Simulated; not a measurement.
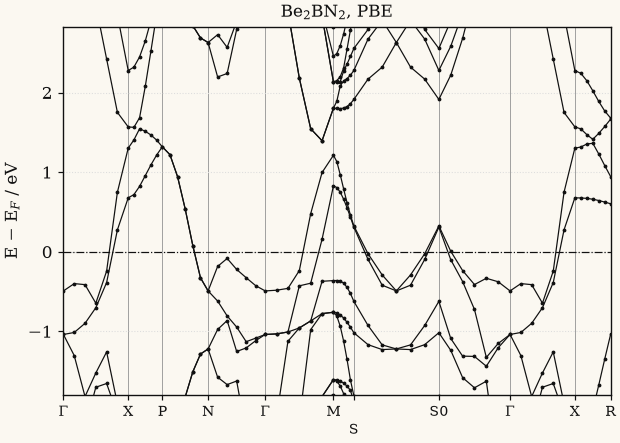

Band structure. Energies are counted from the Fermi level. The path runs straight from each named point to the next. The path has few k points, so lines between them are rough.

### Which Bravais lattice do the labels of the path belong to?

A body-centred tetragonal lattice: the path Γ–X–P–N–Γ–M–S–S0–Γ–X–R runs through the special points of its Brillouin zone.

System: Be2BN2, space group I4/mcm (No. 140), 10 atoms in the cell, a structure borrowed from another compound.

```yaml
crystal:
  lattice:
    - [-2.34985, 2.34985, 3.15661]
    - [2.34985, -2.34985, 3.15661]
    - [2.34985, 2.34985, -3.15661]
  atoms:
    - { symbol: Be, position: [0.87200, 0.37200, 0.24400] }
    - { symbol: Be, position: [0.37200, 0.12800, 0.50000] }
    - { symbol: Be, position: [0.12800, 0.62800, 0.75600] }
    - { symbol: Be, position: [0.62800, 0.87200, 0.50000] }
    - { symbol: B, position: [0.25000, 0.25000, 0.00000] }
    - { symbol: B, position: [0.75000, 0.75000, 0.00000] }
    - { symbol: N, position: [0.33300, 0.83300, 0.16600] }
    - { symbol: N, position: [0.83300, 0.66700, 0.50000] }
    - { symbol: N, position: [0.66700, 0.16700, 0.83400] }
    - { symbol: N, position: [0.16700, 0.33300, 0.50000] }
```

DFT with PBE, PAW plane waves, no spin polarisation, 8×8×8 k mesh, Fermi-Dirac smearing of 0.1 eV.

### Is there a gap at the Fermi level?

A metal: bands cross the Fermi level along this path.

The structure was built from a prototype or by substitution, so it need not be a known phase. The atoms aren't at rest in this cell (largest force 3.5 eV/Å), so the relaxed material can differ. The cell is at 94 GPa in this functional.

Cost: the run behind this (10 atoms in its input) took 2.3 min on one thread (processor not recorded). The program was a development build.
